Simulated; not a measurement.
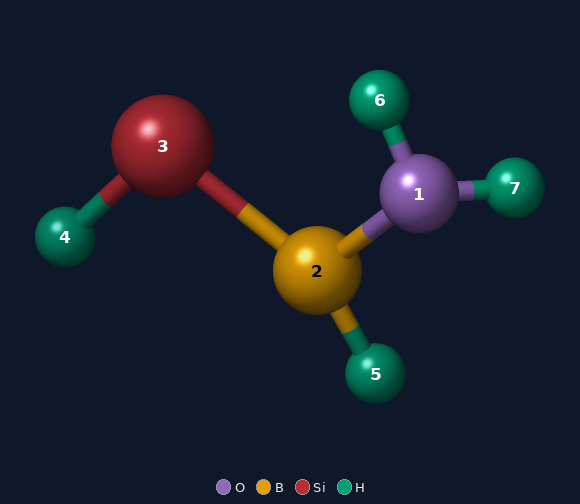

The atoms are numbered. State: neutral, doublet. The computed structure is the end point of a PBE-D4/def2-SVP optimisation. No frequency run is at hand to confirm it as a minimum.

Give the bond lengths.

```csv
bond,length (Å)
O1–B2,1.592
O1–H6,1.003
O1–H7,0.982
B2–Si3,1.962
B2–H5,1.217
Si3–H4,1.536
```

Timing: the calculation behind this (7 atoms in its input) took 25 s (wall time) on 2 threads of Arm Neoverse V1. The host was shared, and the program was a development build.
